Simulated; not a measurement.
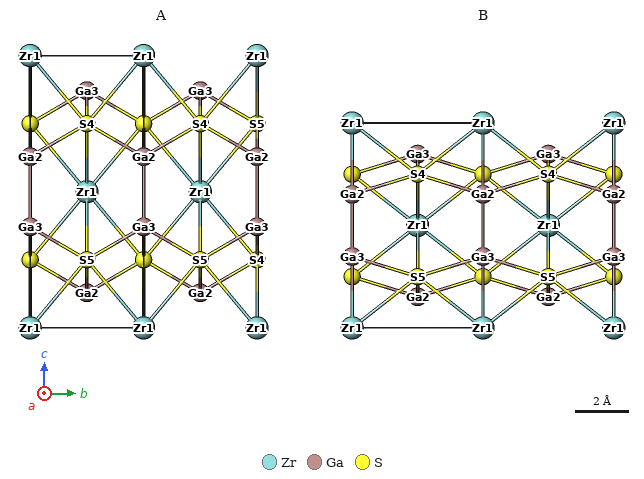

Two geometries of crystalline ZrGa2S2 (a generated structure, set up in I4/mmm) (coarse preliminary run), drawn at one scale. One is the start of a relaxation, the other its converged end. Style: ball-and-stick. Shown: the conventional cell (2 times the calculation's cell), repeated 1 × 2 × 1 with one cell outlined, along the a axis. Lengths and directions refer to the drawn axes.

Theory: DFT PBE, scalar-relativistic, plane waves, PAW. Set-up: plane-wave cutoff 420 eV; k-point mesh 6 × 6 × 6; occupations gaussian; smearing width 0.1 eV; no spin polarisation; cell and atoms relaxed; force threshold 0.04 eV/Å; at most 70 steps.

### Which of the two is the end point?

Structure B is the relaxed one. The largest moves relative to the cell, 0.18 Å, are those of Ga2 and Ga3. Ga2 goes along +c. S and Zr stay in place. Cell: a = b 4.287 → 4.945 Å (+15.3 %), c 10.292 → 7.744 Å (−24.8 %). Volume +0.1 %. Near-neighbour distances that change, for instance: Zr1–Ga2 3.820 → 2.697 Å, Ga2–Ga3 2.652 → 2.351 Å, Zr1–S4 3.349 → 3.140 Å, Ga2–S4 2.480 → 2.587 Å. New near contacts form: Zr1–Ga2 (3.82 → 2.70 Å), Zr1–Ga3 (3.82 → 2.70 Å). Bond angles that change, for instance: S4–Ga3–S4 119.6° → 145.8°, Ga2–Ga3–S4 120.2° → 107.1°, S4–Ga3–S5 75.4° → 85.0°. The space group stays I4/mmm (No. 139). After 10 accepted moves (12 points after the start) the energy has fallen by 385 meV per atom. The largest force component goes from 0.53 to 0.0056 eV/Å. The pressure goes from −0.07 to 0.06 GPa. The SCF was repeated twice at an unchanged geometry on a basis and grid sized afresh for the cell, which shifted the energy by 4.7 meV per atom at most. Cost: 80 s on 1 thread of Arm Neoverse V2 (shared host), peak memory 0.43 GiB.
